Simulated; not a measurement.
## CHF3: frequency calculation

System: CHF3.
Method: PBE/def2-SVP, RKS.

The geometry was optimised with PBE/def2-SVP. Figures and captions count atoms from 1; the log counts them from 0 in places.

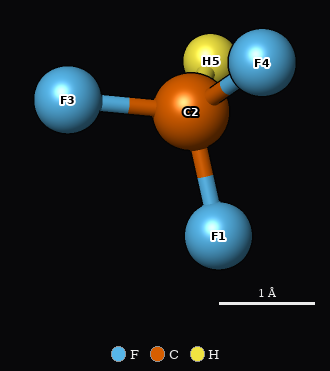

*The structure (ball-and-stick view, seen at a tilt; atoms are numbered from 1 in the order of the input).*

Bond lengths as drawn: C–F 1.34 Å and C–H 1.11 Å.

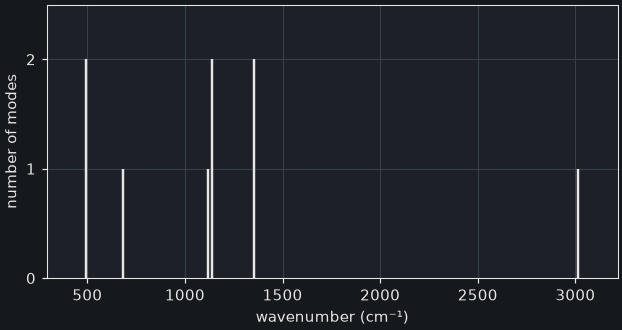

*Harmonic vibrational wavenumbers from the force constants; neighbouring modes closer than 11 cm⁻¹ are counted in one stick.*

9 modes from 493 to 3016 cm⁻¹, none imaginary.

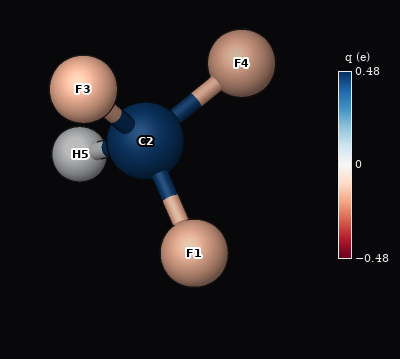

*Mulliken charges, as the colour of each atom (ball-and-stick view, seen at a tilt; atoms are numbered from 1 in the order of the input).*

By element: F −0.16, C +0.46 and H +0.02 e.

The input and output of the run follow.

## The input
```yaml
crystal:
  periodic: [false, false, false]
  atoms:
    - {symbol: F, position_ang: [-0.676109, -0.333560, 1.091061]}
    - {symbol: C, position_ang: [0.018302, 0.052907, 0.006398]}
    - {symbol: F, position_ang: [1.058822, -0.782529, -0.159242]}
    - {symbol: F, position_ang: [-0.781169, -0.035717, -1.071126]}
    - {symbol: H, position_ang: [0.380154, 1.098909, 0.132899]}
basis:
  gaussian:
    orbitals: def2-SVP
hamiltonian:
  xc: pbe
phonons:
  temperatures: {t_min: 298.15, t_max: 298.15, t_step: 1}
```

Launch command:
```bash
dft run input.yaml --threads 1 --pin off --max-ram 3480MiB --events-out events.jsonl --progress --plain --runs-dir runs
```

## Output
```
Functional definition: PBE
  name "PBE"
  parameter kappa = 0.804
  parameter beta = 0.06672455060314922
  exchange = pbe_x(kappa = kappa, mu = beta*pi^2/3)
  correlation = pbe_c(beta = beta)
660 factors; their error is unknown
mean field evaluation 1: about -9186.5741 eV, gradient 3.2e1 eV
mean field evaluation 2: about -9184.6679 eV, gradient 4.9e1 eV
mean field evaluation 4: about -9188.0400 eV, gradient 1.1e0 eV
mean field evaluation 8: about -9187.9945 eV, gradient 1.8e-2 eV
mean field -9187.99452893 eV, -337.6525710920 hartree, gradient 2.5e-5 eV, S^2 0.000000; 0 other end points of the search recorded, 0 dependent functions left out
the calculation of the forces begins
reference -9187.99454297 eV, -337.6525716078 hartree; 17, 17 occupied and 44, 44 virtual orbitals, 660 factors
these checks for a lower state are left out or cut short: stability, starts, cluster_reference, orbital_swaps, neighbouring_geometries, increment
660 factors; their error is unknown
mean field evaluation 16: about -9188.0424 eV, gradient 1.2e-4 eV
mean field -9187.99441794 eV, -337.6525670129 hartree, gradient 6.7e-7 eV, S^2 0.000000; 0 other end points of the search recorded, 0 dependent functions left out
[... from here on the field's lines of each further geometry are left out, up to the last ...]
the calculation of the forces begins
reference -9187.99448458 eV, -337.6525694619 hartree; 17, 17 occupied and 44, 44 virtual orbitals, 660 factors
these checks for a lower state are left out or cut short: stability, starts, cluster_reference, orbital_swaps, neighbouring_geometries, increment
660 factors; their error is unknown
mean field evaluation 128: about -9188.0424 eV, gradient 1.5e-1 eV
mean field -9187.99447150 eV, -337.6525689814 hartree, gradient 7.1e-7 eV, S^2 0.000000; 0 other end points of the search recorded, 0 dependent functions left out
the calculation of the forces begins
reference -9187.99448554 eV, -337.6525694971 hartree; 17, 17 occupied and 44, 44 virtual orbitals, 660 factors
Total energy: -9187.99454297 eV, -337.6525716078 hartree
Atom 0 at    -0.676109    -0.333560     1.091061 Å, force    -0.000168    -0.000139     0.000225 eV/Å
Atom 1 at     0.018302     0.052907     0.006398 Å, force     0.000312     0.000760    -0.000007 eV/Å
Atom 2 at     1.058822    -0.782529    -0.159242 Å, force     0.000125    -0.000190    -0.000031 eV/Å
Atom 3 at    -0.781169    -0.035717    -1.071126 Å, force    -0.000140    -0.000083    -0.000162 eV/Å
Atom 4 at     0.380154     1.098909     0.132899 Å, force    -0.000129    -0.000348    -0.000025 eV/Å
Dipole moment:     0.092803     0.268268     0.032448 e Å
Vibrations: 493.49 493.50 684.19 1118.49 1139.51 1139.62 1354.15 1354.23 3015.94 cm⁻¹, zero-point energy 0.669088 eV
```

## Summary

```tsv
quantity	value
outcome	converged
total energy	−337.652572 hartree
basis functions	61
largest force	0.001 eV/Å
zero-point energy	0.024589 hartree
dipole moment	1.37 D
wavenumbers, lowest and highest	493 and 3016 cm⁻¹
hardware	1 thread of Arm Neoverse V1, 24 GiB of memory available, shared host
wall time	14 s
peak memory	0.088 GiB
```
